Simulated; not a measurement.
```sh
dft run in.yaml --threads 2 --pin off --events-out ev --progress --plain --max-ram 4352MiB
```

```yaml
crystal:
  periodic: [false, false, false]
  atoms:
    - {symbol: Si, position_ang: [-1.173598, 0.429036, -0.645136]}
    - {symbol: B, position_ang: [0.261633, -0.203124, 0.485717]}
    - {symbol: S, position_ang: [1.918238, -0.318460, -0.161343]}
    - {symbol: H, position_ang: [-2.571176, 0.548595, -0.171673]}
    - {symbol: H, position_ang: [-1.007272, 0.841437, -2.058876]}
    - {symbol: H, position_ang: [0.034590, -0.514317, 1.613980]}
    - {symbol: H, position_ang: [2.537584, -0.783157, 0.937321]}
basis:
  gaussian: {orbitals: def2-TZVPP}
magnetization: {spin_polarized: true, initial_magnetization: 1}
hamiltonian: {xc: pbe, dispersion: d4}
```

What structure does this define?

It has 7 atoms: 1 boron, 4 hydrogen, 1 sulfur and 1 silicon (BH4SSi). As SMILES it reads `[SiH2]BS`. It has no ring. Among its groups: Si–H bond, B–H bond. The point group is Cs. It is an open-shell species. All atoms lie on one plane. Coordination: 1 Si trigonal planar; 1 B trigonal planar; 1 S bent.

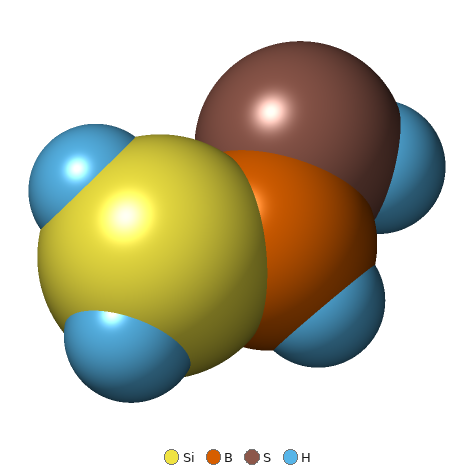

Cost: the PBE-D4/def2-TZVPP run behind this (7 atoms in its input) took 1.6 s of wall time on 2 threads of Intel Xeon 6975P-C. The host was shared with other jobs. The program was a development build.
